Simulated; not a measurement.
## Single-point calculation, with input and output: Al13Cu11 (part 1 of 2)

- system: Al13Cu11 (disordered cell, 24 atoms in the cell)
- method: DFT PBE, scalar-relativistic, plane waves, PAW, no spin polarisation

It belongs to a series of runs on one base structure; here: last frame at 1180 K on a finer mesh. Figures and captions count atoms from 1; the log counts them from 0 in places.

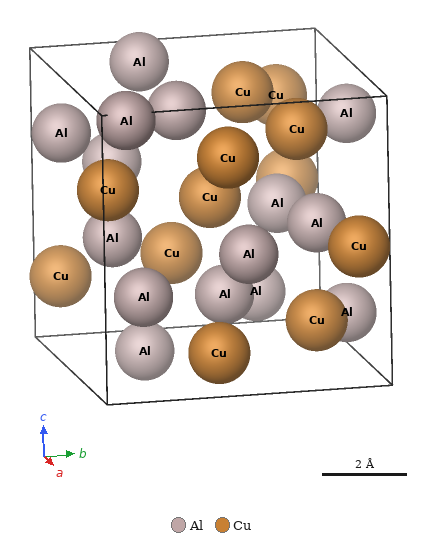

The input geometry (spheres-only view of the cell of the calculation, seen slightly off an axis).

Input
```yaml
crystal:
  lattice:
    - [7.145228, 0.02721, -0.279591]
    - [0.02721, 7.045923, 0.041672]
    - [-0.279591, 0.041672, 7.031383]
  atoms:
    - { symbol: Al, position: [0.1636798923, 0.7346285214, 0.1463256052] }
    - { symbol: Al, position: [0.5697007507, 0.524369647, 0.2462239037] }
    - { symbol: Al, position: [0.380031541, 0.0106288553, 0.7940369409] }
    - { symbol: Al, position: [0.6520788175, 0.8312509752, 0.4918232761] }
    - { symbol: Al, position: [0.151777566, 0.2419593472, 0.6259097953] }
    - { symbol: Al, position: [0.632739653, 0.3524355588, 0.9082424472] }
    - { symbol: Al, position: [0.2702655477, 0.315228255, 0.9941089571] }
    - { symbol: Al, position: [0.9379995538, 0.5211438573, 0.4709265682] }
    - { symbol: Al, position: [0.7980025303, 0.1839893933, 0.3121811519] }
    - { symbol: Al, position: [0.2937380395, 0.7830463169, 0.4784481556] }
    - { symbol: Al, position: [0.4927005487, 0.1546443677, 0.4489585827] }
    - { symbol: Al, position: [0.9454241024, 0.0982179454, 0.963934602] }
    - { symbol: Al, position: [0.5184589305, 0.9645213062, 0.1411150405] }
    - { symbol: Cu, position: [0.0069774426, 0.8906746322, 0.4889128059] }
    - { symbol: Cu, position: [0.4264991514, 0.6366401536, 0.9036620296] }
    - { symbol: Cu, position: [0.0896551556, 0.8365489447, 0.8006423406] }
    - { symbol: Cu, position: [0.1637763237, 0.0518807768, 0.245214525] }
    - { symbol: Cu, position: [0.5105272618, 0.4944998709, 0.5706347057] }
    - { symbol: Cu, position: [0.7539524392, 0.0776486288, 0.6794136534] }
    - { symbol: Cu, position: [0.9563147376, 0.4502241512, 0.8142525646] }
    - { symbol: Cu, position: [0.9307509117, 0.4130355469, 0.1350610895] }
    - { symbol: Cu, position: [0.7683595424, 0.7385434241, 0.8498468362] }
    - { symbol: Cu, position: [0.2700800851, 0.415623249, 0.3259025727] }
    - { symbol: Cu, position: [0.8062015233, 0.7870993122, 0.1937597211] }
basis:
  ecutwfc: 420
kpoints:
  mp_grid: { grid: [3, 3, 3] }
hamiltonian:
  xc: pbe
scf:
  occupations: { method: fermi_dirac, width: 0.1017 }
output:
  forces: true
  stress: true
  eigenvalues: true
  populations: true
  write_density: true
  write_potential: true
  elf: true
  volumetric_format: npy
```

Hardware: 2 threads of Intel Xeon (Granite Rapids), 96 GiB of memory available, shared host.

Command:
```bash
dft run input.yaml --threads 2 --pin off --max-ram 5120MiB --backend cpu --events-out ev --progress --plain --runs-dir out
```

The program's output
```
Engine: dft, x86_64-unknown-linux-gnu
Pseudopotentials: kind: paw
Pseudopotential: Al, paw, valence charge 3, recommended cutoff 420 eV (normal), Al.paw
Pseudopotential: Cu, paw, valence charge 19, recommended cutoff 420 eV (normal), Cu.paw
Functional definition: PBE
  parameter kappa = 0.804
  parameter beta = 0.06672455060314922
  exchange = pbe_x(kappa = kappa, mu = beta*pi^2/3)
  correlation = pbe_c(beta = beta)
Crystal: 24 atoms, lattice volume = 353.424 Å³
Basis set: ecut = 420 eV, 6905 PW (Γ), exchange–correlation on 96×96×96 points (8 copies of the dense FFT grid, shifted against one another)
Bands: 149, of which v1, the nominal top of the filled ones, is band 124 counted from 1 (123 counted from 0)
Symmetry: 1 space group operations
Space group: P1 (ITA 1), of the structure as read, at distance tolerance 7.1e-5 Å
k-points: 14 of 27 (time reversal used)
Non-local potential: Al, projectors of the file, l = 0: 2, l = 1: 2, l = 2: 1
Non-local potential: Cu, projectors of the file, l = 0: 3, l = 1: 2, l = 2: 3, l = 3: 1
PAW form: soft (Blöchl's): semilocal exchange-correlation on the pseudo side does not see the compensation charge
PAW one-centre angular grid: Al, 110 points (default); XC on 64 Gauss nodes
PAW one-centre angular grid: Cu, 590 points (default); XC on 64 Gauss nodes
Initial density: superposition of atomic densities (neutral atoms: chi_scale 0, normalization atom), corrected by the library's trained network
Initial wavefunctions: pseudopotential atomic-orbital guess
Functional: x = pbe(κ = 0.804, μ = 0.2195149727645171), c = pbe(β = 0.06672455060314922)
SCF iter   1: F=—  HF=-79862.862436 eV  |F-HF|=—  |Δ(HF+E_count)|=         —  Δρ=2.71e-3  dr2=4.48e-2  ethr=1.77e-3  ⟨swp⟩=6.1  Hψ=8295  notcnv=0  defer=44
preconditioner: auto → Kerker (q_TF=auto, 2.572 Å⁻¹)  [metal: Δε(μ)=0.031 eV  Ē_g=6.728 eV  σ=0.102 eV  W_gap=0.08  n_scr=92 (ndim 8)  ℏωp=25.0 eV  f_vac=0.000  D(μ)=7.36/eV (n_scr^D=36)]
SCF iter   2: F=—  HF=-79862.861189 eV  |F-HF|=—  |Δ(HF+E_count)|=   1.25e-3  Δρ=1.56e-3  dr2=1.87e-2  ethr=1.81e-5  ⟨swp⟩=2.0  Hψ=2594  notcnv=0  defer=48
SCF iter   3: F=—  HF=-79862.859746 eV  |F-HF|=—  |Δ(HF+E_count)|=   1.44e-3  Δρ=1.53e-3  dr2=7.64e-3  ethr=7.54e-6  ⟨swp⟩=2.1  Hψ=2949  notcnv=0  defer=48
SCF iter   4: F=—  HF=-79862.858176 eV  |F-HF|=—  |Δ(HF+E_count)|=   1.57e-3  Δρ=2.26e-4  dr2=4.24e-4  ethr=3.08e-6  ⟨swp⟩=2.0  Hψ=2851  notcnv=0  defer=48
SCF iter   5: F=—  HF=-79862.858125 eV  |F-HF|=—  |Δ(HF+E_count)|=   5.09e-5  Δρ=9.32e-5  dr2=6.10e-5  ethr=1.71e-7  ⟨swp⟩=2.5  Hψ=3019  notcnv=0  defer=48
SCF iter   6: F=—  HF=-79862.858482 eV  |F-HF|=—  |Δ(HF+E_count)|=   3.57e-4  Δρ=8.09e-5  dr2=1.65e-5  ethr=2.46e-8  ⟨swp⟩=2.0  Hψ=3147  notcnv=0  defer=48
SCF iter   7: F=—  HF=-79862.858479 eV  |F-HF|=—  |Δ(HF+E_count)|=   3.05e-6  Δρ=2.73e-5  dr2=3.14e-6  ethr=6.66e-9  ⟨swp⟩=2.0  Hψ=3585  notcnv=0  defer=48
SCF iter   8: F=—  HF=-79862.858479 eV  |F-HF|=—  |Δ(HF+E_count)|=   7.93e-8  Δρ=7.32e-6  dr2=3.46e-7  ethr=1.27e-9  ⟨swp⟩=2.9  Hψ=3736  notcnv=0  defer=48
SCF iter   9: F=—  HF=-79862.858479 eV  |F-HF|=—  |Δ(HF+E_count)|=   2.68e-8  Δρ=6.46e-6  dr2=1.11e-7  ethr=4.03e-11  ⟨swp⟩=12.9  Hψ=14167  notcnv=0
SCF iter  10: F=-79862.858479 eV  HF=-79862.858479 eV  |F-HF|=1.71e-8  |Δ(HF+E_count)|=   2.03e-8  Δρ=2.56e-6  dr2=2.18e-8  ethr=4.03e-11  ⟨swp⟩=7.0  Hψ=11748  notcnv=0
SCF 1 converged in 10 iterations: F = -79862.858479 eV  dr2 = 2.18e-8
  greatest PAW one-centre occupation: 1.000 electrons in one spin orbital (limit 2), on the Cu atom at site 21 (counted from 0), in its partial waves of l = 0
```

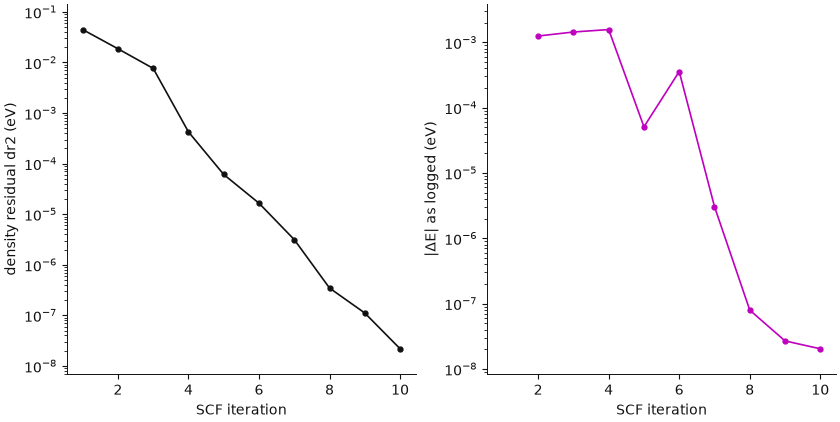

Convergence of the self-consistent field: density residual dr2 and size of the energy change against the SCF iteration. The residual falls at every step.

```
SCF converged after 10 iterations
Free energy (F): -79862.858479 eV
Harris-Foulkes:  -79862.858479 eV  (|F-HF|=1.71e-8)
Internal energy: -79862.603418 eV  (E = F + TS)
E sigma→0 (E₀):  -79862.730948 eV
Entropy (-TS):   -0.255061 eV (-10.628 meV/atom)
Fermi energy:    10.976967 eV
--- Per-component energies (eV) ---
  E_band       = -5051.080881
  E_kinetic    = 3601.688007
  E_local      = -66267.076302  (includes V_loc(G=0)·N_el)
  E_nonlocal   = 4406.107721
  E_hartree    = 29927.517971
  E_xc         = -1504.987813
  E_vxc        = -1651.940281  (∫ρ·V_xc dr)
  E_paw        = -24354.798102  (= ΣΔE_a)
  E_vpaw       = -4994.888566  (= ΣTr[D̂ρ^β])
  E_aug_tail   = 0.003043  (compensation charges beyond the density's cutoff)
  E_ewald      = -25671.057944
  E_smearing   = -0.255061  (= −TS)
  E_closure    = -0.000000  (closes the sum)
  Σ components = -79862.858479   (vs F -79862.858479, Δ=0.00e0)
--- Forces (eV/Å), atoms counted from 1 ---
  atom   1  Al    -0.51764064    -1.31469065    -1.54689994
  atom   2  Al     0.54908598     0.36308005    -0.77005197
  atom   3  Al     1.28537439    -0.46422090     0.13718562
  atom   4  Al     0.44005281    -1.62839408     0.21868143
  atom   5  Al    -0.38821986    -0.14001044    -0.70297622
  atom   6  Al     0.36422058    -0.42256274    -0.55973941
  atom   7  Al    -0.02472879     0.18190149     0.23914678
  atom   8  Al    -0.10319883     1.02508871    -0.07585733
  atom   9  Al     0.74346397    -1.28457818     0.35158704
  atom  10  Al     1.48701786    -0.95789156     0.97480296
  atom  11  Al    -1.96369568     1.08241478     0.59801663
  atom  12  Al    -0.26026706    -0.26746267     0.38975440
  atom  13  Al    -0.44183483    -0.16444484    -0.66816915
  atom  14  Cu    -2.32291368     0.90686102    -0.55291925
  atom  15  Cu    -0.25001198     0.53526126     0.05866180
  atom  16  Cu     0.34220730    -0.98714618     0.63229582
  atom  17  Cu     0.56420645     1.37139811     0.19963017
  atom  18  Cu     0.44341785     0.39256661     1.20810672
  atom  19  Cu     0.31582036     0.95029859     0.20873929
  atom  20  Cu     0.40100093    -0.07729483    -0.94635416
  atom  21  Cu     0.32698339     1.03073204     0.44147117
  atom  22  Cu    -0.46703385     0.04741238    -0.23821002
  atom  23  Cu    -1.10504717     0.04993927     0.37859601
  atom  24  Cu     0.58173853    -0.22825293     0.02449287
  max |Σ_I F_I| component: 8.75e-6 eV/Å
--- Stress (GPa, compression-positive) ---
        4.314561      -0.350340       1.532992
       -0.350340      -0.978287       0.851432
        1.532992       0.851432       7.052579
  P = ⅓ Tr σ = 3.4630 GPa (34.630 kbar)
--- Band table (eV; the first three rows and the last of 14) ---
  k-point 0: bands = ["-102.6566", "-102.5650", "-102.5046", "-102.4732", "-102.4511", "-102.3690", "-102.2054", "-102.1810", "-102.1716", "-102.0862", "-101.7174", "-60.0929", "-60.0470", "-60.0342", "-59.9730", "-59.9335", "-59.9309", "-59.9193", "-59.8849", "-59.8769", "-59.8515", "-59.8213", "-59.8113", "-59.8004", "-59.7683", "-59.7514", "-59.7467", "-59.7263", "-59.6665", "-59.6375", "-59.6093", "-59.6066", "-59.5919", "-59.5537", "-59.5475", "-59.5269", "-59.5010", "-59.4723", "-59.4567", "-59.4378", "-59.3980", "-59.1287", "-59.0832", "-59.0662", "0.3274", "2.6511", "2.9768", "3.1240", "3.3234", "3.5935", "3.8630", "4.9545", "5.0746", "5.3421", "5.3961", "5.5337", "5.7475", "5.8090", "5.8800", "6.0114", "6.1037", "6.2257", "6.3268", "6.4482", "6.4820", "6.5328", "6.5899", "6.6531", "6.7430", "6.7800", "6.8257", "6.8359", "6.8951", "6.9247", "7.0079", "7.0274", "7.0345", "7.0921", "7.1138", "7.1377", "7.1791", "7.2412", "7.2750", "7.3145", "7.3351", "7.3764", "7.4268", "7.4696", "7.4931", "7.4959", "7.5312", "7.5603", "7.5810", "7.6142", "7.6680", "7.6953", "7.7394", "7.7497", "7.8065", "7.8262", "7.8881", "7.9589", "8.0049", "8.0557", "8.0979", "8.1094", "8.1598", "8.2503", "8.3006", "8.3507", "8.4024", "8.4213", "8.5157", "8.5688", "8.6355", "8.6683", "8.7901", "8.8521", "9.3949", "9.8605", "10.1432", "10.3212", "10.3558", "10.6674", "10.8885", "11.0513", "12.3357", "12.7095", "12.8700", "13.1002", "13.2447", "13.3121", "13.8191", "14.3079", "14.4339", "14.5976", "14.8250", "14.9370", "14.9955", "15.1812", "15.3044", "15.5104", "15.6161", "15.7339", "15.8374", "15.9101", "16.0933", "16.1341", "16.1536"]
```

Cost: the PBE single point behind this (24 atoms in its input) took 42 s on 2 threads of Intel Xeon 6975P-C (Granite Rapids). The machine was shared with other jobs. The program was a development build.
